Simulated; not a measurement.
```xyz
13

C    -0.3978   -0.8487    1.0747
C     0.4818   -0.3652   -0.0654
O    -0.1800    0.5380   -0.9087
N     1.6410    0.3535    0.4065
C     2.7818   -0.2680    0.7795
O     2.9353   -1.4690    0.8044
H     0.1759   -1.5248    1.7242
H    -1.2661   -1.4081    0.6897
H    -0.7582    0.0059    1.6672
H     0.8616   -1.2447   -0.6204
H    -1.0515    0.1808   -1.1045
H     1.5778    1.3647    0.4102
H     3.5835    0.4539    1.0698
```

These are results of RKS PBE0-D4/def2-SVP, not measurements.

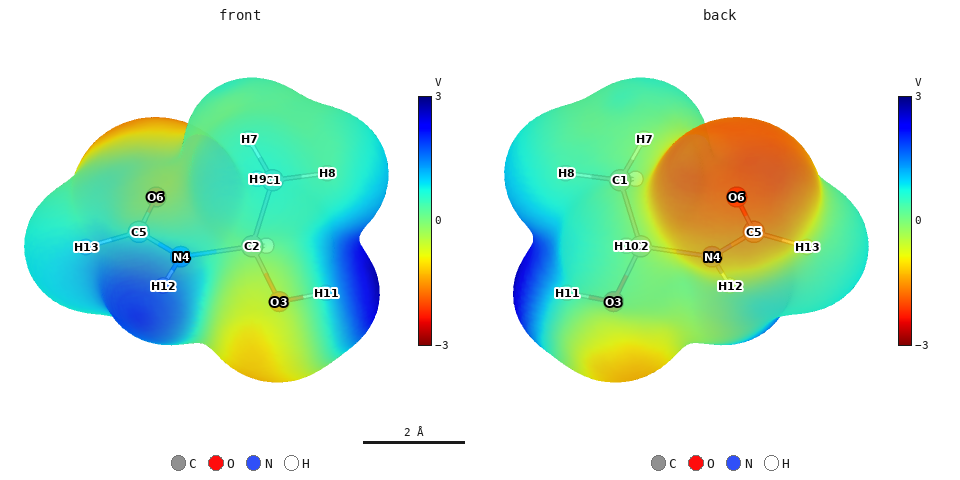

C3H7NO2 (SMILES CC(O)NC=O). The electrostatic potential painted on the density surface at 0.002 e/bohr³, seen from the front and from behind; red is negative and blue positive.

### Describe the electrostatic potential map.

The most negative region (about −2.0 V) lies over O6, the most positive (about +2.6 V) over H11. O6 is a likely acceptor of a hydrogen bond.

Cost: the PBE0-D4/def2-SVP relaxation behind this (13 atoms in its input) took 42 s (wall time) on 2 threads of Arm Neoverse V2, with a peak memory of 0.28 GiB. The host was shared, and the program was a development build.
